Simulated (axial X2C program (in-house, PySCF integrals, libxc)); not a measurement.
**GaNa: relativistic diatomic calculation**

GaNa, single determinant with Ω = 0. Computed at this level: HF, two-component X2C with atomic mean-field Coulomb and Gaunt terms, Ga dyall-cv3z, Na dyall-cv3z (cores contracted) (axial X2C program (in-house, PySCF integrals, libxc)).

The input:
```
{"zs": [31, 11], "q": 0, "bas": ["dyall-cv3z", "dyall-cv3z"], "levels": ["PBE0", "HF", "PW91"], "cc": true, "r0": 2.79, "thr": -1.0, "nmax": 90, "npts": 10, "nst": 2, "ntry": 6}
```

The line is the task of a batch: nuclear charges, charge, bases, the levels to run, a first guess of the distance and further settings. This report covers HF with spin-orbit coupling. The log is that of the reference distance 3.115 Å.

Launched within a batch (the task file carries these settings):
```bash
python <driver script> task.json out
```

Output:
```
two-component X2C + atomic mean field  HF
basis functions 180  fitting functions 949  grid points 5086
iter        total energy     max residual
   1      -2103.650638117     2.81e-01
   2      -2103.674525995     1.28e-02
   3      -2103.675350075     2.12e-02
   4      -2103.675913937     3.46e-03
   5      -2103.675932495     2.39e-04
   6      -2103.675938774     5.43e-04
   7      -2103.675941759     3.98e-04
   8      -2103.675949279     1.96e-04
   9      -2103.675954985     3.51e-04
  10      -2103.675957939     2.16e-04
  11      -2103.675958439     6.08e-05
  12      -2103.675958479     8.40e-06
  13      -2103.675958483     4.24e-06
  14      -2103.675958483     2.22e-06
converged
one-electron -3052.18112485  Coulomb 979.77578452  exact exchange -88.54041900  xc functional 0.00000000  nuclear repulsion 57.92919067  atomic mean-field constant -0.65938982
correlated 4  virtual 282  natural virtual 76  E(MP2) -0.058975629  MP2 remainder -0.000974416
iter   CCSD correlation   residual
   1     -0.069491697   1.47e-01
   2     -0.076201730   7.52e-02
   3     -0.076939812   2.59e-02
   4     -0.077193809   1.29e-02
   5     -0.077227414   5.42e-03
   6     -0.077187342   2.13e-03
   7     -0.077197895   9.76e-04
   8     -0.077200660   5.76e-04
   9     -0.077200222   4.17e-04
  10     -0.077200042   3.11e-04
  11     -0.077200831   2.41e-04
  12     -0.077202523   1.21e-04
  13     -0.077202832   5.83e-05
  14     -0.077202738   2.77e-05
  15     -0.077202736   1.38e-05
(T) -0.0025006730738000495  T1 0.0262  D1 0.0295  max T2 0.178
```

The points of the curve:

| R (Å) | E (hartree) | dipole (D; origin at the first atom, positive when the second is positive) | highest filled (eV) | lowest empty (eV) |
| --- | --- | --- | --- | --- |
| 2.710 | −2103.666805 | 3.61 | −4.71 | 0.16 |
| 2.835 | −2103.671533 | 3.49 | −4.67 | 0.18 |
| 2.928 | −2103.673830 | 3.40 | −4.65 | 0.18 |
| 3.022 | −2103.675253 | 3.31 | −4.62 | 0.18 |
| 3.115 | −2103.675958 | 3.22 | −4.58 | 0.17 |
| 3.224 | −2103.676044 | 3.11 | −4.54 | 0.16 |
| 3.333 | −2103.675497 | 2.99 | −4.50 | 0.15 |
| 3.473 | −2103.674083 | 2.83 | −4.44 | 0.13 |
| 3.645 | −2103.671568 | 2.63 | −4.37 | 0.10 |
| 3.894 | −2103.666937 | 2.34 | −4.26 | 0.04 |

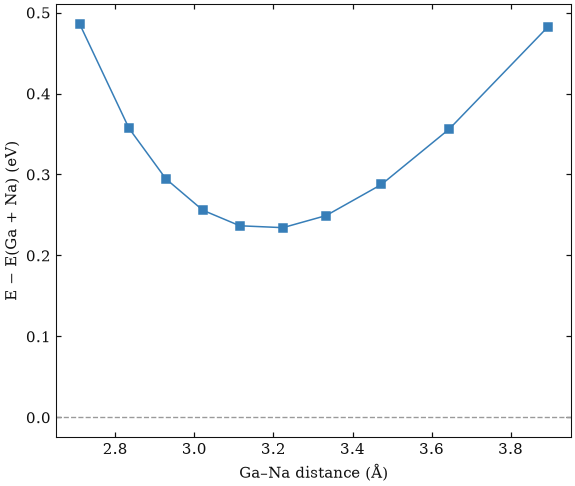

Energy at 10 bond lengths, for one set of occupations held fixed; the line joins the points. A polynomial of degree 6 through 9 points gives rₑ = 3.182 Å, ωₑ = 158.0 cm⁻¹, ωₑxₑ = 0.46 cm⁻¹ and Bₑ = 0.09659 cm⁻¹. The whole curve lies above Ga + Na, so the molecule isn't bound against them at this level.

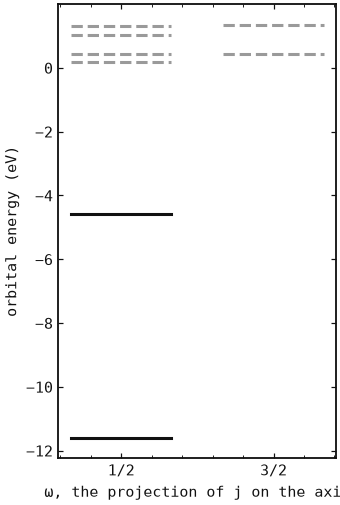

Orbital energies near the frontier at 3.12 Å, filled (solid) and empty (dashed); the Kramers partners at −ω are degenerate and not drawn. The highest filled spinor (1/2; 61 % Ga p, 34 % Na s) lies at −4.58 eV, the lowest empty one (1/2; 55 % Na s, 30 % Na p) at 0.17 eV.

Summary:

- outcome: converged
- bond length rₑ: 3.182 Å
- ωₑ: 158.0 cm⁻¹
- energy at the minimum: −2103.67609 hartree
- depth below the fragments: −0.23 eV
- hardware: 1 thread of Arm Neoverse V1, 24 GiB of memory available, shared host
- wall time: 2.9 s
- peak memory: 0.38 GiB

Remarks:

Hartree–Fock lacks correlation, so it usually binds too weakly.
